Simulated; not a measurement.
# Nudged elastic band of ZrN₄H₉F (part 2 of 2)

ZrN₄H₉F; RKS PBE/def2-SVP. It belongs to a series of runs on one base structure; here: band between the two ends.

Geometry of the input (Å):
```
Zr -0.6155  0.0622  0.0331
N  0.0585  -0.1775  2.4012
H  0.6039  -1.0188  2.6305
H  0.5687  0.6238  2.7965
N  1.4631  0.0088  -0.0552
H  2.2677  -0.0428  0.5782
H  1.8541  0.0866  -1.0070
N  -0.9273  1.8060  -1.0332
H  -1.8581  2.1542  -1.2947
H  -0.2299  2.3661  -1.5350
N  -1.1080  -1.6479  -1.0164
H  -2.0774  -1.9059  -1.2406
H  -0.4905  -2.2313  -1.5923
F  -2.2469  0.1668  1.1546
H  -0.8441  -0.2390  2.8933
```

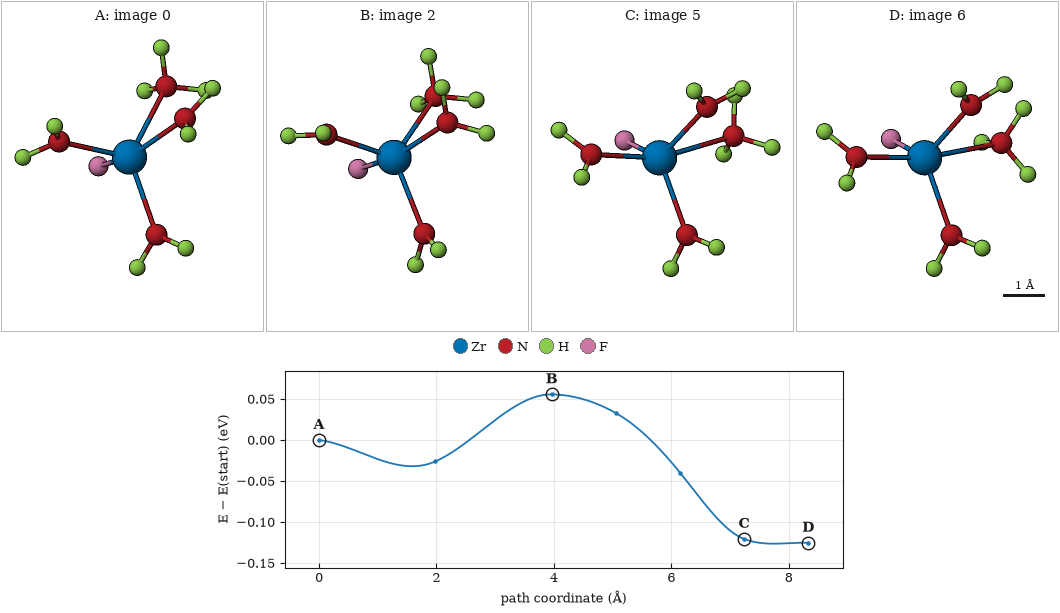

Fig. 1: Images of the last band (counted from 0; ball-and-stick, seen at a tilt) above the energy along the path; the line is a cubic interpolation that uses the forces. The highest image is number 2, 0.056 eV above the start and 0.181 eV above the end (the climbing image); the end lies 0.125 eV below the start. The path is 8.33 Å long. The band converged in 34 iterations.

```
Total energy: -10093.55679931 eV, -370.9313707162 hartree
Atom 0 at    -0.621302     0.012790     0.025227 Å, force     0.005984    -0.000945     0.001726 eV/Å
Atom 1 at    -0.064114    -0.026487     2.403483 Å, force    -0.011586    -0.005728     0.000558 eV/Å
Atom 2 at     0.399120    -0.896655     2.699125 Å, force     0.000590     0.003115    -0.000211 eV/Å
Atom 3 at     0.543942     0.741879     2.716628 Å, force    -0.000492     0.001938     0.000835 eV/Å
Atom 4 at     1.463241    -0.037127    -0.244451 Å, force     0.005469     0.007102    -0.004619 eV/Å
Atom 5 at     2.065041    -0.870875    -0.248627 Å, force    -0.004277    -0.003976     0.001331 eV/Å
Atom 6 at     2.094972     0.774277    -0.220431 Å, force    -0.001231    -0.001532     0.000294 eV/Å
Atom 7 at    -0.870551     1.822062    -0.938126 Å, force    -0.004101     0.000542     0.002774 eV/Å
Atom 8 at    -1.736166     2.374530    -0.895259 Å, force     0.002287     0.000129    -0.000558 eV/Å
Atom 9 at    -0.333147     2.141101    -1.752426 Å, force     0.000700    -0.000896    -0.000273 eV/Å
Atom 10 at    -0.952653    -1.752252    -0.993013 Å, force     0.000722    -0.000520    -0.003085 eV/Å
Atom 11 at    -1.839945    -2.269949    -0.965357 Å, force     0.001250     0.000453    -0.000765 eV/Å
Atom 12 at    -0.427316    -2.068227    -1.816356 Å, force    -0.001783    -0.001260     0.000872 eV/Å
Atom 13 at    -2.344120     0.025367     1.030908 Å, force    -0.000971    -0.000627     0.001662 eV/Å
Atom 14 at    -0.958701     0.040967     2.911676 Å, force     0.007441     0.002205    -0.000542 eV/Å
Dipole moment:     0.536649    -0.015433     0.587421 e Å
this run last wrote the band of iteration 34 to [file]
```

The last band as extended XYZ (Å, eV, eV/Å)
```
15
Properties=species:S:1:pos:R:3:forces:R:3 image=0 energy=-10093.61228
Zr   -0.6155    0.0622    0.0331    0.0184  -0.0059   0.0216
N     0.0585   -0.1775    2.4012   -0.0013   0.0012  -0.0017
H     0.6039   -1.0188    2.6305    0.0011  -0.0044  -0.0013
H     0.5687    0.6238    2.7965   -0.0010  -0.0021  -0.0059
N     1.4631    0.0088   -0.0552    0.0125   0.0045   0.0182
H     2.2677   -0.0428    0.5782   -0.0197   0.0023  -0.0078
H     1.8541    0.0866   -1.0070    0.0099   0.0031  -0.0180
N    -0.9273    1.8060   -1.0332    0.0009   0.0031  -0.0114
H    -1.8581    2.1542   -1.2947    0.0128   0.0065  -0.0046
H    -0.2299    2.3661   -1.5350   -0.0142   0.0004   0.0020
N    -1.1080   -1.6479   -1.0164    0.0031  -0.0298  -0.0191
H    -2.0774   -1.9059   -1.2406    0.0031   0.0001  -0.0004
H    -0.4905   -2.2313   -1.5923   -0.0144   0.0198   0.0170
F    -2.2469    0.1668    1.1546   -0.0045   0.0038   0.0066
H    -0.8441   -0.2390    2.8933   -0.0067  -0.0024   0.0048
15
Properties=species:S:1:pos:R:3:forces:R:3 image=1 energy=-10093.63837
Zr   -0.6196    0.1768    0.0235    0.0078   0.0154  -0.0030
N    -0.0330   -0.4846    2.3627    0.0075  -0.0389   0.0118
H     0.4335   -1.3758    2.5775    0.0013  -0.0112  -0.0142
H     0.5603    0.2594    2.7557    0.0000  -0.0238   0.0022
N     1.4632    0.2797   -0.0680    0.0039   0.0171   0.0098
H     2.1529   -0.2993    0.4264    0.0054   0.0326   0.0434
H     1.9821    1.0060   -0.5736   -0.0141  -0.0015  -0.0238
N    -0.9427    1.7107   -1.3179   -0.0087  -0.0152  -0.0001
H    -1.4932    2.5469   -1.0877    0.0072   0.0080  -0.0192
H    -0.6888    1.7652   -2.3103   -0.0112  -0.0095  -0.0283
N    -1.0396   -1.6537   -0.8299   -0.0088  -0.0002   0.0010
H    -1.9720   -2.0745   -0.9293   -0.0066   0.0154  -0.0021
H    -0.3941   -2.1848   -1.4255    0.0038  -0.0057   0.0200
F    -2.0708    0.7984    1.2237    0.0109   0.0329   0.0097
H    -0.9198   -0.4591    2.8858    0.0017  -0.0154  -0.0072
15
Properties=species:S:1:pos:R:3:forces:R:3 image=2 energy=-10093.55670
Zr   -0.6213    0.0128    0.0252    0.0060  -0.0009   0.0017
N    -0.0641   -0.0265    2.4035   -0.0116  -0.0057   0.0006
H     0.3991   -0.8967    2.6991    0.0006   0.0031  -0.0002
H     0.5439    0.7419    2.7166   -0.0005   0.0019   0.0008
N     1.4632   -0.0371   -0.2445    0.0055   0.0071  -0.0046
H     2.0650   -0.8709   -0.2486   -0.0043  -0.0040   0.0013
H     2.0950    0.7743   -0.2204   -0.0012  -0.0015   0.0003
N    -0.8706    1.8221   -0.9381   -0.0041   0.0005   0.0028
H    -1.7362    2.3745   -0.8953    0.0023   0.0001  -0.0006
H    -0.3331    2.1411   -1.7524    0.0007  -0.0009  -0.0003
N    -0.9527   -1.7523   -0.9930    0.0007  -0.0005  -0.0031
H    -1.8399   -2.2699   -0.9654    0.0013   0.0005  -0.0008
H    -0.4273   -2.0682   -1.8164   -0.0018  -0.0013   0.0009
F    -2.3441    0.0254    1.0309   -0.0010  -0.0006   0.0017
H    -0.9587    0.0410    2.9117    0.0074   0.0022  -0.0005
15
Properties=species:S:1:pos:R:3:forces:R:3 image=3 energy=-10093.57946
Zr   -0.6194   -0.0800    0.0226    0.0050   0.0012  -0.0014
N    -0.0686    0.2876    2.3968   -0.0021   0.0031   0.0096
H     0.3288   -0.5828    2.7776    0.0002   0.0177  -0.0006
H     0.5966    1.0343    2.6374    0.0002   0.0067  -0.0017
N     1.4624   -0.2162   -0.1817    0.0143  -0.0131   0.0050
H     1.9975   -1.0730   -0.3668   -0.0159  -0.0041  -0.0049
H     2.1483    0.5162    0.0466   -0.0044  -0.0081   0.0091
N    -0.9369    1.7742   -0.8312   -0.0016   0.0008   0.0054
H    -1.8412    2.2631   -0.8490   -0.0016  -0.0038   0.0030
H    -0.3627    2.1650   -1.5879   -0.0008   0.0021   0.0084
N    -0.9260   -1.7244   -1.1865   -0.0155  -0.0216  -0.0204
H    -1.7309   -2.3562   -1.0966    0.0100   0.0098   0.0007
H    -0.4342   -1.9550   -2.0570    0.0042   0.0139  -0.0083
F    -2.2498   -0.4981    1.0778    0.0000  -0.0230   0.0017
H    -0.9456    0.4566    2.9107    0.0081   0.0182  -0.0056
15
Properties=species:S:1:pos:R:3:forces:R:3 image=4 energy=-10093.65202
Zr   -0.6229   -0.1738    0.0217    0.0050  -0.0064  -0.0010
N    -0.0110    0.4411    2.3669   -0.0019  -0.0047   0.0067
H     0.3878   -0.3996    2.8083    0.0054   0.0232  -0.0040
H     0.6441    1.2098    2.5598    0.0045   0.0289  -0.0059
N     1.4522   -0.3618   -0.0740    0.0049  -0.0136   0.0103
H     1.9274   -1.0834   -0.6272   -0.0080  -0.0015  -0.0189
H     2.1746    0.1393    0.4569   -0.0014  -0.0290   0.0374
N    -0.9908    1.7104   -0.7392   -0.0056  -0.0054   0.0019
H    -1.9143    2.1521   -0.8302   -0.0056  -0.0141  -0.0036
H    -0.3298    2.2579   -1.3020    0.0056   0.0037   0.0200
N    -1.0091   -1.6201   -1.3993   -0.0083  -0.0044  -0.0247
H    -1.6066   -2.4376   -1.2255    0.0155  -0.0049  -0.0045
H    -0.7302   -1.6434   -2.3867   -0.0208   0.0251  -0.0200
F    -2.0700   -0.8190    1.2068    0.0119  -0.0257   0.0115
H    -0.8831    0.6395    2.8767   -0.0011   0.0288  -0.0053
15
Properties=species:S:1:pos:R:3:forces:R:3 image=5 energy=-10093.73291
Zr   -0.6061   -0.2822    0.0302    0.0052  -0.0014  -0.0035
N     0.0263    0.5715    2.3257   -0.0060   0.0061  -0.0062
H     0.4720   -0.1713    2.8822    0.0028   0.0124   0.0051
H     0.6258    1.4036    2.4021    0.0022   0.0063  -0.0048
N     1.4564   -0.5300    0.0070    0.0030  -0.0095  -0.0004
H     1.9343   -1.0771   -0.7178    0.0000   0.0000  -0.0004
H     2.1527   -0.2922    0.7221   -0.0038  -0.0149   0.0108
N    -1.0410    1.6189   -0.6479   -0.0003  -0.0057   0.0033
H    -1.9839    2.0153   -0.7497   -0.0021  -0.0057   0.0007
H    -0.3744    2.3052   -1.0190   -0.0013   0.0005   0.0084
N    -1.0635   -1.5014   -1.5727   -0.0034  -0.0003  -0.0099
H    -1.3740   -2.4783   -1.4923    0.0098  -0.0006  -0.0056
H    -1.0825   -1.2568   -2.5691   -0.0109   0.0142  -0.0027
F    -1.8690   -1.1047    1.3015    0.0045  -0.0098   0.0066
H    -0.8546    0.7909    2.8107    0.0002   0.0084  -0.0013
15
Properties=species:S:1:pos:R:3:forces:R:3 image=6 energy=-10093.73759
Zr   -0.5890   -0.3171    0.0316    0.0107   0.0151  -0.0071
N     0.0488    0.6225    2.3152   -0.0161  -0.0143  -0.0163
H     0.8896    0.2749    2.7947    0.0093  -0.0093   0.0109
H     0.0982    1.6489    2.3299    0.0023   0.0214   0.0017
N     1.4492   -0.6992    0.0164    0.0051  -0.0083   0.0025
H     1.9085   -1.2353   -0.7286   -0.0053   0.0036  -0.0018
H     2.1296   -0.5830    0.7756   -0.0010   0.0034   0.0015
N    -0.9602    1.6184   -0.5897    0.0042  -0.0003   0.0018
H    -1.8963    2.0302   -0.6947    0.0003  -0.0029   0.0011
H    -0.2774    2.3173   -0.9040   -0.0055  -0.0049  -0.0012
N    -1.1340   -1.4131   -1.6310   -0.0053  -0.0136  -0.0031
H    -1.4280   -2.3986   -1.6254    0.0045   0.0093  -0.0030
H    -1.2249   -1.0728   -2.5950   -0.0001   0.0012   0.0018
F    -1.8408   -1.1317    1.3193   -0.0054  -0.0001   0.0087
H    -0.7549    0.3499    2.8987    0.0022  -0.0004   0.0025
```

Results in brief

```tsv
quantity	value
outcome	converged
highest image above the start	0.056 eV
highest image above the end	0.181 eV
wall time	6.5 min (CPU time 24 min)
peak memory	0.22 GiB
```

Whether the highest image is a saddle point, and of what order, was not checked.
